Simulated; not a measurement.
# The atoms of 50B₂O₃–25SiO₂–12CaO–12Na₂O (mol %) glass

A 50B₂O₃–25SiO₂–12CaO–12Na₂O (mol %) glass at 2.44 g/cm³. The cell comes from a melt at 3000 K, run with Guillot and Sator's pair potential (2007) with the boron terms of Wang and co-workers (2018) and cooled to 300 K at 20 K/ps. After that cell and atoms were relaxed with PBEsol, which took the density from 2.28 to 2.44 g/cm³. The frame is the periodic cell; solids at its faces reach over the edge.

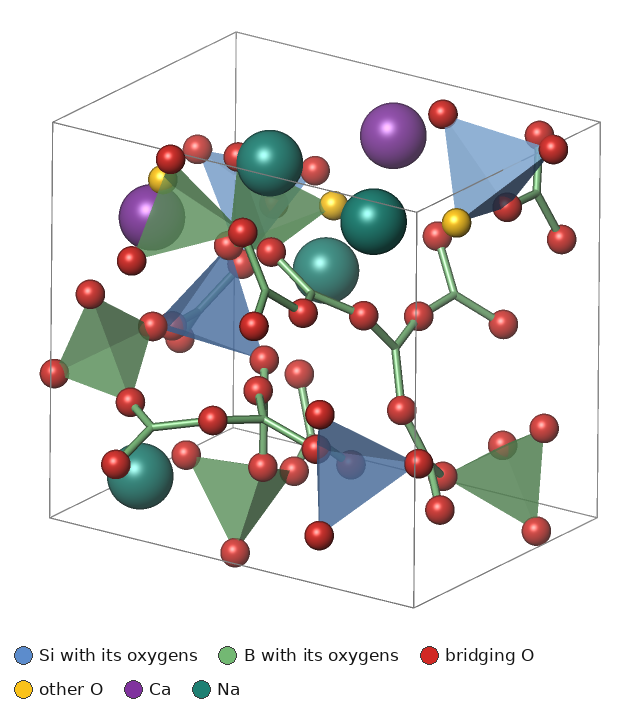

Each solid has a Si or B atom inside and that atom's oxygens at its corners; atoms with fewer than four oxygens are drawn with sticks. 33 of the 36 oxygens (red) bridge: they belong to two or more such atoms. The other 3 (yellow) don't. Neighbouring groups share one corner each, never an edge.

Unless a measurement is named, the values are calculated.

The run (cell relaxation, PBEsol, Na2CaSi2B8O18, 62 atoms, k-mesh 1×1×1, cutoff 420 eV) took 4.2 min on 4 threads of Arm Neoverse V1, shared host.
